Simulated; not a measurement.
# Sn2P3: the cost of one run

Program: an electronic-structure code. Level of theory: DFT PBE, scalar-relativistic, plane waves, PAW. These are calculated values, not measurements.

### 1 The system as given

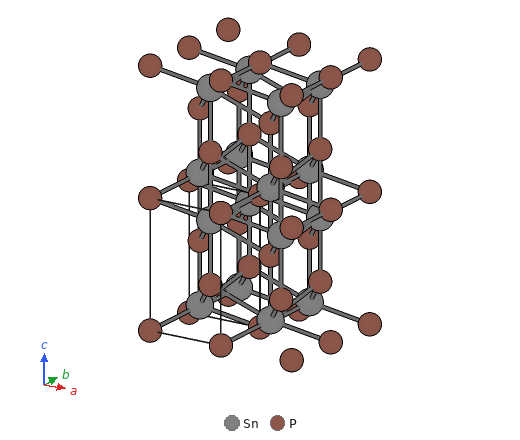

Start, viewed slightly off an axis; tin grey, phosphorus brown. 2×2×2 cells are drawn. Atoms on the faces are drawn again on the opposite ones.

Coordinates:

```
Sn P
1.0
     4.55826    0.00000    0.00000
    -2.27913    3.94757    0.00000
     0.00000    0.00000    5.50368
Sn P
2 3
Direct
  0.33333 0.66667 0.13800
  0.66667 0.33333 0.86200
  0.00000 0.00000 0.00000
  0.33333 0.66667 0.62500
  0.66667 0.33333 0.37500
```

(A quick probe on a coarse mesh, which set the mesh and smearing, is not shown.)

### 3 Rough relaxation on the coarse mesh

The input, input.yaml:

```yaml
crystal:
  lattice:
    - [4.5582634412, 0.0, 0.0]
    - [-2.2791317206, 3.9475719372, 0.0]
    - [0.0, 0.0, 5.5036827417]
  atoms:
    - { symbol: Sn, position: [0.3333333333, 0.6666666667, 0.138] }
    - { symbol: Sn, position: [0.6666666667, 0.3333333333, 0.862] }
    - { symbol: P, position: [0.0, 0.0, 0.0] }
    - { symbol: P, position: [0.3333333333, 0.6666666667, 0.625] }
    - { symbol: P, position: [0.6666666667, 0.3333333333, 0.375] }
basis:
  ecutwfc: 420
kpoints:
  mp_grid: { grid: [6, 6, 4] }
hamiltonian:
  xc: pbe
scf:
  occupations: { method: gaussian, width: 0.1 }
  lower_state_search: "off"
output:
  forces: true
  stress: true
  eigenvalues: true
relax:
  adjacent_minimum: "off"
  f_tol: 0.04
  max_steps: 70
  cell: { stress_tol: 0.4 }
```

Run with:

```bash
$ dft run input.yaml --threads 1 --pin off --max-ram 2560MiB --backend cpu --events-out ev --progress --plain --runs-dir out
```

What time and memory should one allow on 1 thread of Arm Neoverse V1, shared host?

About 4.1 min, with a peak of 0.41 GiB.
